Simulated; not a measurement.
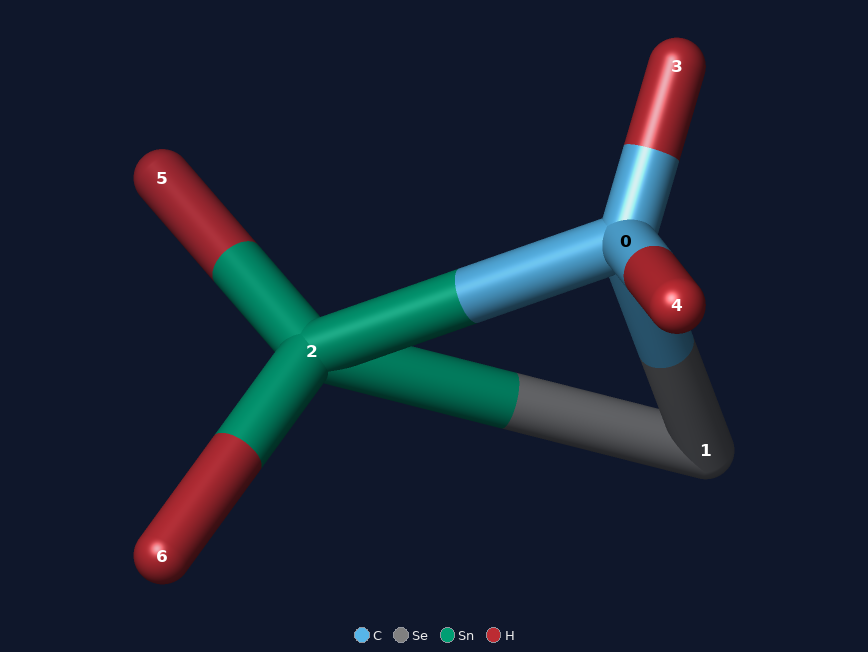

The structure as it stands in the input. Atoms are numbered from 0, in the order of the input.

The calculation was set up as follows.

```yaml
crystal:
  periodic: [false, false, false]
  atoms:
    - {symbol: C, position_ang: [-0.708855, -0.426434, -0.700843]}
    - {symbol: Se, position_ang: [-0.356027, -1.692392, 0.808998]}
    - {symbol: Sn, position_ang: [0.699922, 0.554571, 0.532687]}
    - {symbol: H, position_ang: [-1.725664, -0.050103, -0.709943]}
    - {symbol: H, position_ang: [-0.369644, -0.803951, -1.658980]}
    - {symbol: H, position_ang: [0.187546, 1.771920, 1.592240]}
    - {symbol: H, position_ang: [2.334124, 0.578389, 0.090041]}
basis:
  gaussian: {orbitals: def2-SVP}
hamiltonian: {xc: {name: BLYP}}
md: {timestep: 1 fs, n_steps: 30, ensemble: nvt_langevin, temperature: 500, initial_velocities: maxwell_boltzmann, friction: 0.01, seed: 776}
```

Command:

```sh
dft run in.yaml --threads 2 --pin off --events-out ev --progress --plain --max-ram 4352MiB
```

Result (its end):

```
mean field -72271.91671123 eV, -2655.9439514732 hartree, gradient 2.0e-5 eV, S^2 0.000000; 1 other end points of the search recorded, 0 dependent functions left out
the calculation of the forces begins
reference -72271.91703942 eV, -2655.9439635340 hartree; 33, 33 occupied and 59, 59 virtual orbitals, 1027 factors
md step    30: t =    30.00 fs  T =   316.3 K  F+E_penalty+E_count = -72271.91671123 eV  E_kin = 0.286167 eV  (30 SCF iters)
Total energy: -72271.91703942 eV, -2655.9439635340 hartree
Atom 0 at    -0.763626    -0.550662    -0.879673 Å, force    -0.367536     0.546896     1.564883 eV/Å
Atom 1 at    -0.467658    -1.734804     0.835463 Å, force     0.396407     0.180082    -0.477834 eV/Å
Atom 2 at     0.730978     0.530202     0.487732 Å, force    -0.785794    -0.511605    -0.975603 eV/Å
Atom 3 at    -1.856644    -0.315107    -0.910431 Å, force     0.604435     0.232252    -0.048444 eV/Å
Atom 4 at    -0.384184    -0.965918    -1.806912 Å, force     0.336211    -0.420962    -0.417513 eV/Å
Atom 5 at     0.091291     1.818449     1.421099 Å, force     0.013197     0.155254     0.087941 eV/Å
Atom 6 at     2.293403     0.788054    -0.268462 Å, force    -0.196919    -0.181916     0.266570 eV/Å
Dipole moment:     0.164693     0.336847    -0.088262 e Å
```

Self-consistency was reached.

Run time: the calculation behind this (7 atoms in its input) needed 41 s of wall time on 2 threads of Arm Neoverse V2. The host was shared, so the time is rough. The program was a development build.
